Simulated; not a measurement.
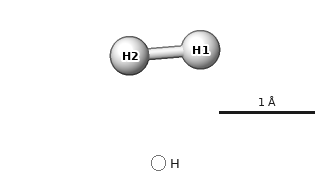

The structure as given in the input (ball-and-stick view, seen at a tilt; atoms are numbered from 1 in the order of the input). Bond lengths as drawn: H–H 0.77 Å.

**Geometry relaxation, with input and output: H$_{2}$**

H$_{2}$, computed with RKS PBE0-D4/def2-SVPD.

Figures and captions count atoms from 1; the log counts them from 0 in places.

## Input file
```yaml
crystal:
  periodic: [false, false, false]
  atoms:
    - { symbol: H, position_ang: [0.0, 0.0, -0.02378] }
    - { symbol: H, position_ang: [0.0, 0.0, 0.74378] }
basis:
  gaussian: { orbitals: def2-SVPD }
hamiltonian:
  xc: pbe0
  dispersion: d4
output:
  forces: true
relax:
  f_tol: 0.003
  max_steps: 120
```

Run on 1 thread of Arm Neoverse V1, 24 GiB of memory available, shared host.

Command:
```bash
dft run input.yaml --threads 1 --pin off --max-ram 2560MiB --backend cpu --events-out ev --progress --plain --runs-dir out
```

## Output
```
The last accepted step is kept in [file] (removed where the run ends without a failure and the disk answers)
Engine: dft, aarch64-unknown-linux-gnu
Functional definition: PBE0
  parameter a = 0.25
  parameter kappa = 0.804
  parameter beta = 0.06672455060314922
  exchange = (1 - a)*pbe_x(kappa = kappa, mu = beta*pi^2/3) + a*exact_x
  correlation = pbe_c(beta = beta)
128 factors; their error is unknown
mean field evaluation 1: about -31.6113 eV, gradient 3.8e0 eV
mean field evaluation 2: about -31.6678 eV, gradient 5.0e-1 eV
mean field evaluation 4: about -31.6671 eV, gradient 3.6e-2 eV
mean field evaluation 8: about -31.6671 eV, gradient 3.2e-5 eV
mean field -31.66711906 eV, -1.1637451608 hartree, gradient 3.2e-5 eV, S^2 0.000000; 0 other end points of the search recorded, 0 dependent functions left out
the calculation of the forces begins
reference -31.66712991 eV, -1.1637455595 hartree; 1, 1 occupied and 15, 15 virtual orbitals, 128 factors
relax step   1: F+E_penalty+E_count = -31.66873680 eV  Δ(F+E_penalty+E_count) = +0.000e0 eV  max|allowed force component| = 2.490e-1 eV/Å  Δτ_max = 0.0000 Å  (16 SCF iters, accepted)
these checks for a lower state are left out or cut short: starts, cluster_reference, orbital_swaps, neighbouring_geometries, increment
128 factors; their error is unknown
mean field evaluation 16: about -31.6680 eV, gradient 6.5e-5 eV
mean field -31.66802021 eV, -1.1637782772 hartree, gradient 6.5e-5 eV, S^2 0.000000; 0 other end points of the search recorded, 0 dependent functions left out
the calculation of the forces begins
reference -31.66803102 eV, -1.1637786746 hartree; 1, 1 occupied and 15, 15 virtual orbitals, 128 factors
relax step   2: F+E_penalty+E_count = -31.66963286 eV  Δ(F+E_penalty+E_count) = -8.961e-4 eV  max|allowed force component| = 1.326e-2 eV/Å  Δτ_max = 0.0038 Å  (16 SCF iters, accepted)
these checks for a lower state are left out or cut short: starts, cluster_reference, orbital_swaps, neighbouring_geometries, increment
128 factors; their error is unknown
mean field -31.66802246 eV, -1.1637783600 hartree, gradient 1.8e-5 eV, S^2 0.000000; 0 other end points of the search recorded, 0 dependent functions left out
the calculation of the forces begins
reference -31.66803327 eV, -1.1637787575 hartree; 1, 1 occupied and 15, 15 virtual orbitals, 128 factors
relax step   3: F+E_penalty+E_count = -31.66963533 eV  Δ(F+E_penalty+E_count) = -2.469e-6 eV  max|allowed force component| = 2.594e-5 eV/Å  Δτ_max = 0.0002 Å  (11 SCF iters, accepted)
128 factors; their error is unknown
mean field evaluation 32: about -31.6680 eV, gradient 3.2e-5 eV
```

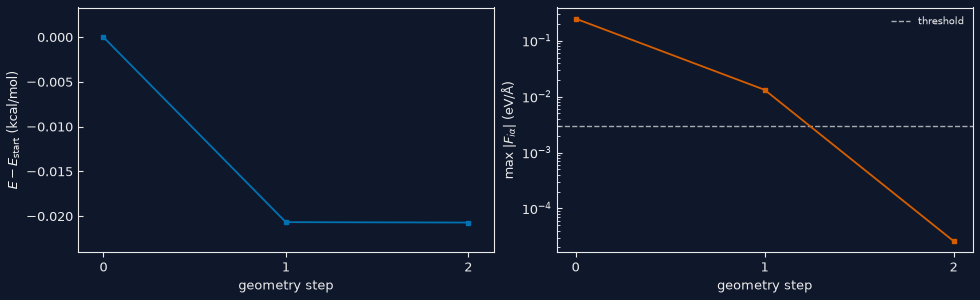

Progress of the relaxation, step by step (the first geometry is step 0 here and step 1 in the log). Over 2 geometry steps the energy falls by 0.02 kcal/mol. Largest force component: 0.25 eV/Å at the start, under 0.0001 eV/Å at the end. The atoms keep their places after the best rigid fit (all moves are under 0.005 Å). Distances before and after: H1–H2 0.768 → 0.760 Å. (Atoms are counted from 1 in the order of the input.)

```
mean field -31.66802246 eV, -1.1637783600 hartree, gradient 1.6e-5 eV, S^2 0.000000; 1 other end points of the search recorded, 0 dependent functions left out
the calculation of the forces begins
reference -31.66803327 eV, -1.1637787575 hartree; 1, 1 occupied and 15, 15 virtual orbitals, 128 factors
Total energy: -31.66964615 eV, -1.1638380294 hartree
Atom 0 at     0.000000    -0.000000    -0.020199 Å, force    -0.000000    -0.000000     0.000026 eV/Å
Atom 1 at    -0.000000     0.000000     0.740199 Å, force    -0.000000    -0.000000    -0.000026 eV/Å
Dipole moment:    -0.000000     0.000000     0.000000 e Å
```

## Trajectory as extended XYZ (Å, eV, eV/Å), 3 frames, from step=1 to step=3
```
2
Properties=species:S:1:pos:R:3:forces:R:3 step=1 energy=-31.66874
H     0.0000    0.0000   -0.0238    0.0000   0.0000   0.2490
H     0.0000    0.0000    0.7438    0.0000   0.0000  -0.2490
2
Properties=species:S:1:pos:R:3:forces:R:3 step=2 energy=-31.66963
H     0.0000    0.0000   -0.0200    0.0000   0.0000  -0.0133
H     0.0000    0.0000    0.7400    0.0000   0.0000   0.0133
2
Properties=species:S:1:pos:R:3:forces:R:3 step=3 energy=-31.66963
H     0.0000    0.0000   -0.0202    0.0000   0.0000   0.0000
H     0.0000    0.0000    0.7402    0.0000   0.0000   0.0000
```

## Results in brief

| quantity | value |
| --- | --- |
| outcome | converged |
| total energy | −31.6696 eV |
| mean-field energy | −31.6680 eV |
| largest force (length of the vector) at the end | under 0.001 eV/Å |
| peak memory | 0.065 GiB |

Cost: the run behind this (2 atoms in its input) took 0.26 s on one thread of Arm Neoverse V1. The machine was shared, so the time is rough. The program was a development build.
